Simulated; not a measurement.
# BeCdO2: a trial structure relaxed

Aim: relax BeCdO2 from this start, MAX phase (211) type (P6_3/mmc, No. 194), and see where it ends.

Computed with an electronic-structure code (DFT PBE, scalar-relativistic, plane waves, PAW, unless a step's input says otherwise).

3 further runs of the same task are left out: 1 that didn't finish, 2 set aside as unsound or not needed. Runs told in other sessions of the task aren't counted.

### Step 1. The starting structure

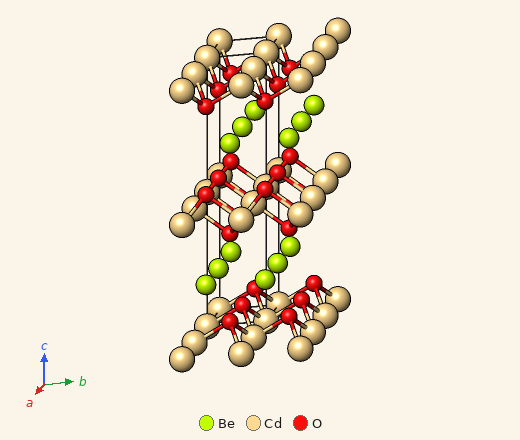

The starting structure, seen slightly off an axis (beryllium green, cadmium orange, oxygen red). 3×2×1 cells are drawn. Atoms on the faces are drawn again on the opposite ones.

Structure file:

```
Be Cd O
1.0
     2.82368    0.00000    0.00000
    -1.41184    2.44538    0.00000
     0.00000    0.00000   12.63745
Be Cd O
2 2 4
Direct
  0.33333 0.66667 0.75000
  0.66667 0.33333 0.25000
  0.00000 0.00000 0.50000
  0.00000 0.00000 0.00000
  0.33333 0.66667 0.41400
  0.66667 0.33333 0.91400
  0.66667 0.33333 0.58600
  0.33333 0.66667 0.08600
```

### Step 2. A first look at the start

Input file input.yaml:

```yaml
crystal:
  lattice:
    - [2.8236812147, 0.0, 0.0]
    - [-1.4118406073, 2.4453796641, 0.0]
    - [0.0, 0.0, 12.6374543873]
  atoms:
    - { symbol: Be, position: [0.3333333333, 0.6666666667, 0.75] }
    - { symbol: Be, position: [0.6666666667, 0.3333333333, 0.25] }
    - { symbol: Cd, position: [0.0, 0.0, 0.5] }
    - { symbol: Cd, position: [0.0, 0.0, 0.0] }
    - { symbol: O, position: [0.3333333333, 0.6666666667, 0.414] }
    - { symbol: O, position: [0.6666666667, 0.3333333333, 0.914] }
    - { symbol: O, position: [0.6666666667, 0.3333333333, 0.586] }
    - { symbol: O, position: [0.3333333333, 0.6666666667, 0.086] }
basis:
  ecutwfc: 420
kpoints:
  mp_grid: { grid: [6, 6, 2] }
hamiltonian:
  xc: pbe
scf:
  occupations: { method: gaussian, width: 0.1 }
  lower_state_search: "off"
output:
  forces: true
  stress: true
  eigenvalues: true
```

Command:

```console
$ dft run input.yaml --threads 1 --pin off --max-ram 2560MiB --backend cpu --events-out ev --progress --plain --runs-dir out
```

What it wrote (excerpt; [...] marks lines left out):

```text
Warning: RAYON_NUM_THREADS=1 ignored (pool sized by the plan → 1); use --threads N
[...]
Pseudopotentials: kind: paw
Pseudopotential: Be, paw, valence charge 2, recommended cutoff 420 eV (normal), Be.paw
Pseudopotential: Cd, paw, valence charge 20, recommended cutoff 420 eV (normal), Cd.paw
Pseudopotential: O, paw, valence charge 6, recommended cutoff 420 eV (normal), O.paw
Functional definition: PBE
[...]
Crystal: 8 atoms, lattice volume = 87.261 Å³
Basis set: ecut = 420 eV, 1735 PW (Γ), exchange–correlation on 40×40×180 points (8 copies of the dense FFT grid, shifted against one another)
Bands: 42, of which v1, the nominal top of the filled ones, is band 34 counted from 1 (33 counted from 0)
Symmetry: 24 space group operations
[...]
Entropy (-TS):   -0.051817 eV (-6.477 meV/atom)
Fermi energy:    10.936051 eV
[...]
--- Forces (eV/Å), atoms counted from 1 ---
  atom   1  Be     0.00000000    -0.00000000     0.00000000
  atom   2  Be    -0.00000000     0.00000000     0.00000000
  atom   3  Cd     0.00000000    -0.00000000     0.00000000
  atom   4  Cd     0.00000000     0.00000000     0.00000000
  atom   5  O      0.00000000    -0.00000000    -7.18281379
  atom   6  O     -0.00000000     0.00000000    -7.18281379
  atom   7  O     -0.00000000     0.00000000     7.18281379
  atom   8  O      0.00000000    -0.00000000     7.18281379
[...]
--- Stress (GPa, compression-positive) ---
       69.729875      -0.000000       0.000000
       -0.000000      69.729875       0.000000
        0.000000       0.000000      33.036739
  P = ⅓ Tr σ = 57.4988 GPa (574.988 kbar)
--- Band table (eV; the first three rows and the last of 14) ---
[...]
```

Run time: 3.3 s. Hardware: 1 thread of Arm Neoverse V1, shared host; peak memory 0.35 GiB.

From the probe: pressure 57.5 GPa, largest force 7.18 eV/Å, gap on this mesh none (metal). With stress or forces this large, a rough relaxation on a coarse mesh goes ahead of the careful one.

(Part 1 of 3 ends here.)
